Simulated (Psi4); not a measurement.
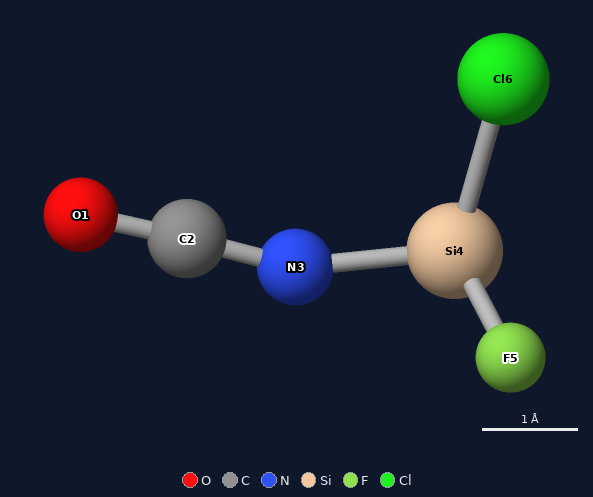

The starting structure (ball-and-stick view, seen on its broad side; atoms are numbered from 1 in the order of the input). Bond lengths as drawn: Cl–Si 2.03 Å, C–N 1.20 Å, C–O 1.16 Å, F–Si 1.58 Å and N–Si 1.69 Å.

# Geometry relaxation of CClFNOSi (part 1 of 3)

The run: geometry relaxation of CClFNOSi, multiplicity 2. Method and program: r2SCAN/def2-SVP, UKS, dispersion D4 (Psi4 1.11).

The run did not end well.

**The input (calc.py)**
```python
import psi4

psi4.set_memory('1600 MB')
psi4.set_num_threads(1)
psi4.set_output_file('cclfnosi.out', False)

m = psi4.geometry("""
0 2
O      1.54050474    -4.45502934     3.13448872
C      0.96791772    -2.94740584     1.65275447
N      0.37662242    -1.45697884     0.05347925
Si    -0.51816290     1.36438226    -1.12759958
F      1.73420166     2.44284896    -2.76731494
Cl    -1.23380219     3.84294705     1.70831242
units bohr
symmetry c1
""")

psi4.set_options({
    'basis': 'def2-SVP',
    'reference': 'uks',
    'geom_maxiter': 50,
})

energy_value, wavefunction = psi4.optimize("r2scan-d4", return_wfn=True)
print(f'total energy {energy_value:.8f} hartree = {energy_value * 27.211386:.5f} eV')
m.save_xyz_file('final.xyz', False)
```

Machine: 1 thread of AMD EPYC (Zen 3), 176 GiB of memory available, shared host.

Run as:
```bash
python calc.py
```

**Log**
```
Psi4 1.11 release

gradient() will perform analytic gradient computation.

   => Loading Basis Set <=

    Name: DEF2-SVP
    Role: ORBITAL
    Keyword: BASIS

   => R2SCAN-D4(BJ,EEQ)ATM: Empirical Dispersion <=

        a1 =       0.515592
        a2 =       5.773429
       alp =      16.000000
        s6 =       1.000000
        s8 =       0.601875
        s9 =       1.000000
        ga =       3.000000
        gc =       2.000000
        wf =       6.000000

         ---------------------------------------------------------
                                   SCF
                              UKS Reference
                        1 Threads,   1525 MiB Core
         ---------------------------------------------------------

  ==> Geometry <==

    Molecular point group: c1
    Full point group: C1

    Geometry (in Bohr), charge = 0, multiplicity = 2:

       Center              X                  Y                   Z               Mass
    ------------   -----------------  -----------------  -----------------  -----------------
         O            1.404675781986    -5.196794904153     2.760651498625    15.994914619570
         C            0.832088761986    -3.689171404153     1.278917248625    12.000000000000
         N            0.240793461986    -2.198744404153    -0.320357971375    14.003074004430
         SI          -0.653991858014     0.622616695847    -1.501436801375    27.976926534650
         F            1.598372701986     1.701083395847    -3.141152161375    18.998403162730
         CL          -1.369631148014     3.101181485847     1.334475198625    34.968852682000

  Running in c1 symmetry.

  Rotational constants: A =      0.12695  B =      0.04771  C =      0.03672 [cm^-1]
  Rotational constants: A =   3805.80836  B =   1430.24719  C =   1100.94379 [MHz]
  Nuclear repulsion =  324.712087245887801

  Charge       = 0
  Multiplicity = 2
  Electrons    = 61
  Nalpha       = 31
  Nbeta        = 30

  ==> Algorithm <==

  SCF Algorithm Type is DF.
  DIIS enabled.
  MOM disabled.
  Fractional occupation disabled.
  Guess Type is SAD.
  Energy threshold   = 1.00e-08
  Density threshold  = 1.00e-08
  Integral threshold = 1.00e-12

  ==> Primary Basis <==

  Basis Set: DEF2-SVP
    Blend: DEF2-SVP
    Number of shells: 40
    Number of basis functions: 92
    Number of Cartesian functions: 98
    Spherical Harmonics?: true
    Max angular momentum: 2

  ==> DFT Potential <==

   => LibXC <=

    Version 7.1.2

   => Composite Functional: R2SCAN-D4BJEEQATM <=

    r2SCAN Meta-GGA XC Functional  (0.1021/acs.jpclett.0c02405)

    Deriv               =              1
    GGA                 =           TRUE
    Meta                =           TRUE

    Exchange Hybrid     =          FALSE
    MP2 Hybrid          =          FALSE

   => Exchange Functionals <=

    1.0000   XC_MGGA_X_R2SCAN

   => Correlation Functionals <=

    1.0000   XC_MGGA_C_R2SCAN

   => LibXC Density Thresholds  <==

    XC_MGGA_C_R2SCAN:  1.00E-15
    XC_MGGA_X_R2SCAN:  1.00E-11

   => Molecular Quadrature <=

    Radial Scheme          =       TREUTLER
    Pruning Scheme         =           NONE
    Nuclear Scheme         =       TREUTLER

    Blocking Scheme        =         OCTREE
    BS radius alpha        =              1
    Pruning alpha          =              1
    Radial Points          =             75
    Spherical Points       =            302
    Total Points           =         128580
    Total Blocks           =           1050
    Max Points             =            256
    Max Functions          =             86
    Weights Tolerance      =       1.00E-15

   => Loading Basis Set <=

    Name: (DEF2-SVP AUX)
    Role: JKFIT
    Keyword: DF_BASIS_SCF

  ==> Integral Setup <==

  DFHelper Memory: AOs need 0.037 GiB; user supplied 0.523 GiB.
  SCF_SUBTYPE=INCORE selected. In-core MEM_DF algorithm will be used.
  Using in-core AOs.

  ==> MemDFJK: Density-Fitted J/K Matrices <==

    J tasked:                   Yes
    K tasked:                    No
    wK tasked:                   No
    Memory [MiB]:               535
    Algorithm:                 Core
    Schwarz Cutoff:           1E-12
    Mask sparsity (%):       7.7741
    Fitting Condition:        1E-10

   => Auxiliary Basis Set <=

  Basis Set: (DEF2-SVP AUX)
    Blend: DEF2-UNIVERSAL-JKFIT
    Number of shells: 176
    Number of basis functions: 562
    Number of Cartesian functions: 678
    Spherical Harmonics?: true
    Max angular momentum: 4

  Cached 100.0% of DFT collocation blocks in 0.595 [GiB].

  Minimum eigenvalue in the overlap matrix is 3.0875061005E-03.
  Reciprocal condition number of the overlap matrix is 7.4565247202E-04.
    Using symmetric orthogonalization.

  ==> Pre-Iterations <==

  SCF Guess: Superposition of Atomic Densities via on-the-fly atomic UHF (no occupation information).

   -------------------------
    Irrep   Nso     Nmo
   -------------------------
     A         92      92
   -------------------------
    Total      92      92
   -------------------------

  ==> Iterations <==

                           Total Energy        Delta E     RMS |[F,P]|

   @DF-UKS iter SAD: -1016.83426000455825   -1.01683e+03   0.00000e+00
   @DF-UKS iter   1: -1016.85609490117224   -2.18349e-02   8.53996e-03 ADIIS/DIIS
   @DF-UKS iter   2: -1016.47665672030723    3.79438e-01   1.28369e-02 ADIIS/DIIS
   @DF-UKS iter   3: -1017.08760812912533   -6.10951e-01   2.09578e-03 ADIIS/DIIS
   @DF-UKS iter   4: -1017.09496777551499   -7.35965e-03   1.65567e-03 ADIIS/DIIS
   @DF-UKS iter   5: -1017.10449451342095   -9.52674e-03   4.28631e-04 ADIIS/DIIS
   @DF-UKS iter   6: -1017.10511439107404   -6.19878e-04   1.09482e-04 ADIIS/DIIS
   @DF-UKS iter   7: -1017.10517000383300   -5.56128e-05   2.55416e-05 DIIS
   @DF-UKS iter   8: -1017.10517284797663   -2.84414e-06   1.05601e-05 DIIS
   @DF-UKS iter   9: -1017.10517316464325   -3.16667e-07   5.09434e-06 DIIS
   @DF-UKS iter  10: -1017.10517324972523   -8.50820e-08   1.04677e-06 DIIS
   @DF-UKS iter  11: -1017.10517325489548   -5.17025e-09   4.83117e-07 DIIS
   @DF-UKS iter  12: -1017.10517325623039   -1.33491e-09   1.76747e-07 DIIS
   @DF-UKS iter  13: -1017.10517325644798   -2.17597e-10   4.21964e-08 DIIS
   @DF-UKS iter  14: -1017.10517325645549   -7.50333e-12   4.36593e-08 DIIS
   @DF-UKS iter  15: -1017.10517325646208   -6.59384e-12   8.25311e-09 DIIS
  Energy and wave function converged.

  ==> Post-Iterations <==

   Electrons on quadrature grid:
      Nalpha   =   31.0000013563 ; deviation = 1.356e-06
      Nbeta    =   30.0000006941 ; deviation = 6.941e-07
      Ntotal   =   61.0000020504 ; deviation = 2.050e-06

   @Spin Contamination Metric:   1.999189921E-03
   @S^2 Expected:                7.500000000E-01
   @S^2 Observed:                7.519991899E-01
   @S   Expected:                5.000000000E-01
   @S   Observed:                5.000000000E-01

    Orbital Energies [Eh]
    ---------------------

    Alpha Occupied:

       1A   -101.187917     2A    -65.931880     3A    -24.512336
       4A    -19.034450     5A    -14.213009     6A    -10.211343
       7A     -9.389293     8A     -7.138006     9A     -7.131242
      10A     -7.130795    11A     -5.313246    12A     -3.659486
      13A     -3.659138    14A     -3.658073    15A     -1.156661
      16A     -1.087450    17A     -0.921696    18A     -0.815343
      19A     -0.611481    20A     -0.497748    21A     -0.481929
      22A     -0.462151    23A     -0.461478    24A     -0.438541
      25A     -0.427096    26A     -0.400921    27A     -0.345244
      28A     -0.333924    29A     -0.312899    30A     -0.304778
      31A     -0.227281

    Alpha Virtual:

      32A     -0.030916    33A     -0.019501    34A      0.037117
      35A      0.060217    36A      0.071594    37A      0.125234
      38A      0.146951    39A      0.297545    40A      0.332745
      41A      0.365993    42A      0.384158    43A      0.420139
      44A      0.432833    45A      0.438443    46A      0.467341
      47A      0.502443    48A      0.561622    49A      0.589519
      50A      0.638198    51A      0.708274    52A      0.730369
      53A      0.748220    54A      0.765552    55A      0.780139
      56A      0.838786    57A      0.865264    58A      0.912252
      59A      0.929867    60A      0.951812    61A      0.958562
      62A      1.003640    63A      1.082238    64A      1.089206
      65A      1.103981    66A      1.219386    67A      1.243573
      68A      1.249229    69A      1.270199    70A      1.355255
      71A      1.521881    72A      1.525125    73A      1.549506
      74A      1.582268    75A      1.662343    76A      1.708706
      77A      2.184831    78A      2.196425    79A      2.516111
      80A      2.587629    81A      2.624591    82A      2.627603
      83A      2.756238    84A      3.031124    85A      3.033758
      86A      3.117596    87A      3.137220    88A      3.348972
      89A      3.440162    90A      3.476350    91A      3.550533
      92A      3.831283

    Beta Occupied:

       1A   -101.186779     2A    -65.928474     3A    -24.509366
       4A    -19.034132     5A    -14.211027     6A    -10.210804
       7A     -9.388657     8A     -7.136095     9A     -7.130204
      10A     -7.130024    11A     -5.309960    12A     -3.655739
      13A     -3.654960    14A     -3.651380    15A     -1.151670
      16A     -1.086866    17A     -0.919252    18A     -0.809808
      19A     -0.602920    20A     -0.491850    21A     -0.479592
      22A     -0.460525    23A     -0.458177    24A     -0.433642
      25A     -0.417479    26A     -0.395998    27A     -0.338561
      28A     -0.330329    29A     -0.309109    30A     -0.302800

    Beta Virtual:

      31A     -0.125218    32A     -0.020939    33A     -0.009046
      34A      0.055985    35A      0.084509    36A      0.092143
      37A      0.137499    38A      0.161527    39A      0.313170
      40A      0.366866    41A      0.386087    42A      0.408443
      43A      0.430082    44A      0.449890    45A      0.455357
      46A      0.471473    47A      0.523424    48A      0.577296
      49A      0.616151    50A      0.648030    51A      0.714688
      52A      0.736842    53A      0.757266    54A      0.770787
      55A      0.791800    56A      0.847809    57A      0.872345
      58A      0.920012    59A      0.939206    60A      0.956780
      61A      0.968063    62A      1.009007    63A      1.087474
      64A      1.093230    65A      1.108054    66A      1.224647
      67A      1.249288    68A      1.258008    69A      1.275913
      70A      1.363374    71A      1.524314    72A      1.527344
      73A      1.553721    74A      1.584349    75A      1.666146
      76A      1.714634    77A      2.190501    78A      2.201912
      79A      2.522087    80A      2.592322    81A      2.625902
      82A      2.629225    83A      2.760718    84A      3.036533
      85A      3.039161    86A      3.127780    87A      3.144199
      88A      3.353848    89A      3.443298    90A      3.479525
      91A      3.559807    92A      3.833199

    Final Occupation by Irrep:
              A
    DOCC [    30 ]
    SOCC [     1 ]
    NA   [    31 ]
    NB   [    30 ]

  @DF-UKS Final Energy: -1017.10517325646208

   => Energetics <=

    Nuclear Repulsion Energy =            324.7120872458878011
    One-Electron Energy =               -2049.5977165159179094
    Two-Electron Energy =                 788.2494894717863190
    DFT Exchange-Correlation Energy =     -80.4674456838567380
    Empirical Dispersion Energy =          -0.0015877743613420
    VV10 Nonlocal Energy =                  0.0000000000000000
    Total Energy =                      -1017.1051732564620806

  UHF NO Occupations:
  HONO-2 :   29  A 1.9998541
  HONO-1 :   30  A 1.9993718
  HONO-0 :   31  A 1.0000000
  LUNO+0 :   32  A 0.0006282
  LUNO+1 :   33  A 0.0001459
  LUNO+2 :   34  A 0.0001279
  LUNO+3 :   35  A 0.0000324

Computation Completed

Properties will be evaluated at   0.000000,   0.000000,   0.000000 [a0]

Properties computed using the SCF density matrix

 Multipole Moments:

 ------------------------------------------------------------------------------------
     Multipole            Electronic (a.u.)      Nuclear  (a.u.)        Total (a.u.)
 ------------------------------------------------------------------------------------

 L = 1.  Multiply by 2.5417464519 to convert [e a0] to [Debye]
 Dipole X            :         -0.1931757           -0.1387681           -0.3319438
 Dipole Y            :          2.3343990           -2.3541289           -0.0197299
 Dipole Z            :         -1.1057104            0.9118034           -0.1939070
 Magnitude           :                                                    0.3849362

 ------------------------------------------------------------------------------------

	total time  =         38 seconds =       0.63 minutes

         ------------------------------------------------------------
                                   SCF GRAD
         ------------------------------------------------------------

  ==> Geometry <==

    Molecular point group: c1
    Full point group: C1

    Geometry (in Bohr), charge = 0, multiplicity = 2:

       Center              X                  Y                   Z               Mass
    ------------   -----------------  -----------------  -----------------  -----------------
         O            1.404675781986    -5.196794904153     2.760651498625    15.994914619570
         C            0.832088761986    -3.689171404153     1.278917248625    12.000000000000
         N            0.240793461986    -2.198744404153    -0.320357971375    14.003074004430
         SI          -0.653991858014     0.622616695847    -1.501436801375    27.976926534650
         F            1.598372701986     1.701083395847    -3.141152161375    18.998403162730
         CL          -1.369631148014     3.101181485847     1.334475198625    34.968852682000

  Nuclear repulsion =  324.712087245887801

  ==> Basis Set <==

  Basis Set: DEF2-SVP
    Blend: DEF2-SVP
    Number of shells: 40
    Number of basis functions: 92
    Number of Cartesian functions: 98
    Spherical Harmonics?: true
    Max angular momentum: 2

  ==> DFJKGrad: Density-Fitted SCF Gradients <==

    Gradient:                    1
    J tasked:                  Yes
    K tasked:                   No
    wK tasked:                  No
    Integrals threads:           1
    Memory [MiB]:             1144
    Schwarz Cutoff:          1E-12
    Fitting Condition:       1E-10

   => Auxiliary Basis Set <=

  Basis Set: (DEF2-SVP AUX)
    Blend: DEF2-UNIVERSAL-JKFIT
    Number of shells: 176
    Number of basis functions: 562
    Number of Cartesian functions: 678
    Spherical Harmonics?: true
    Max angular momentum: 4

   => Molecular Quadrature <=

    Radial Scheme          =       TREUTLER
    Pruning Scheme         =           NONE
    Nuclear Scheme         =       TREUTLER

    Blocking Scheme        =         OCTREE
    BS radius alpha        =              1
    Pruning alpha          =              1
    Radial Points          =             75
    Spherical Points       =            302
    Total Points           =         128580
    Total Blocks           =           1050
    Max Points             =            256
    Max Functions          =             86
    Weights Tolerance      =       1.00E-15

  -Total Gradient:
     Atom            X                  Y                   Z
    ------   -----------------  -----------------  -----------------
       1       -0.004173689066     0.012132033496    -0.011955788702
       2       -0.000787359080     0.005155676770    -0.002765421009
       3       -0.000516194485    -0.006355096672     0.008261843905
       4        0.024559172940     0.006906934630     0.002697999092
       5       -0.022365460226    -0.010173393833     0.015864311597
       6        0.002461768883    -0.009513892776    -0.011632051023

[... cut ...]

Next Geometry in Ang
	Fragment 1 (Ang)

	    O   0.8179031195  -2.9389471302   0.8608717643
	    C   0.3274245596  -1.9148859955   1.0855813776
	    N   0.2471658820  -0.9165136312   0.3705915384
	   Si  -0.2991309590   0.2239552914  -0.6357614498
	    F   0.8671629364   0.6694044015  -1.7384234476
	   Cl  -0.8173629957   1.8255086072   0.5383803224

    Structure for next step:
    Molecular point group: c1
    Full point group: C1

    Geometry (in Bohr), charge = 0, multiplicity = 2:
```

Cost: the Psi4 run behind this (6 atoms in its input) was stopped at its time limit after 16 min of wall time on one thread of AMD EPYC 7R43 (Zen 3). The machine was shared with other jobs.
